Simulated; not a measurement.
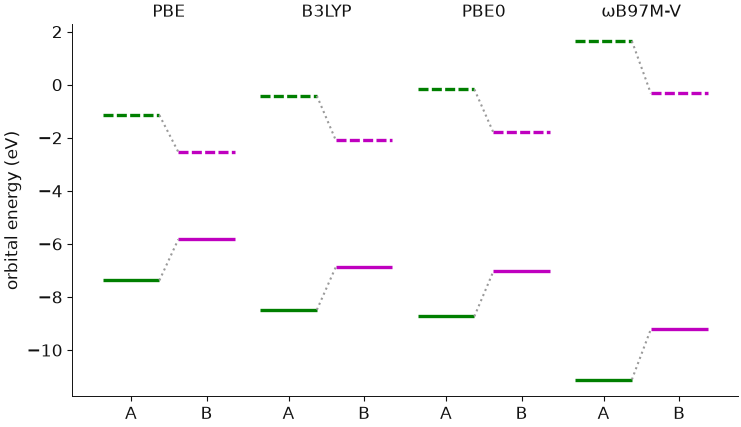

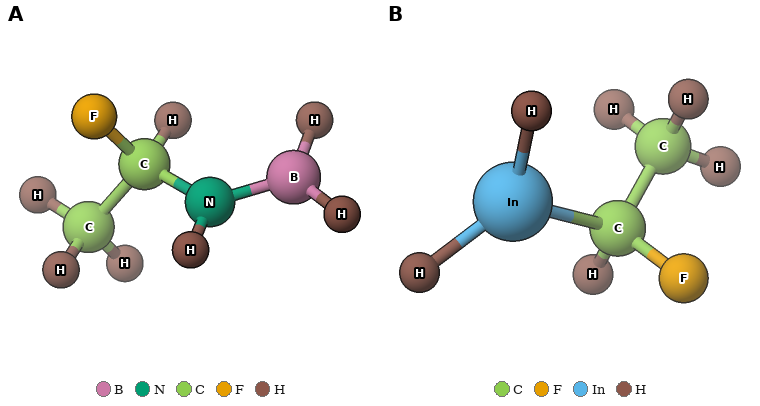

One change: A, C₂H₇BFN (SMILES BN[C@@H](C)F), becomes B, C₂H₆FIn (SMILES C[C@@H](F)[InH2]). BNH₃ (bound through N) on C is replaced by InH₂. HOMO (solid) and LUMO (dashed) computed in def2-TZVPP at PBE0-D4/def2-TZVP geometries, both minima by their frequencies, gas phase. Empty levels above zero depend strongly on the basis.

Q: What does the change do to HOMO and LUMO?

A: PBE: the HOMO rises by 1.55 eV, the LUMO falls by 1.39 eV, and the separation goes from 6.23 to 3.29 eV. B3LYP: the HOMO rises by 1.62 eV, the LUMO falls by 1.67 eV, and the separation goes from 8.06 to 4.77 eV. PBE0: the HOMO rises by 1.69 eV, the LUMO falls by 1.62 eV, and the separation goes from 8.55 to 5.24 eV. ωB97M-V: the HOMO rises by 1.89 eV, the LUMO falls by 1.97 eV, and the separation goes from 12.76 to 8.89 eV.

Q: Do the functionals agree on the effect?

A: They agree on the direction for both levels; the HOMO shift lies between 1.55 and 1.89 eV and the LUMO shift between −1.97 and −1.39 eV, while the separations themselves differ by up to 6.5 eV between functionals.

Note: core potentials past krypton; spin-orbit coupling is left out, and with In it can shift these values; one conformer of each flexible molecule.
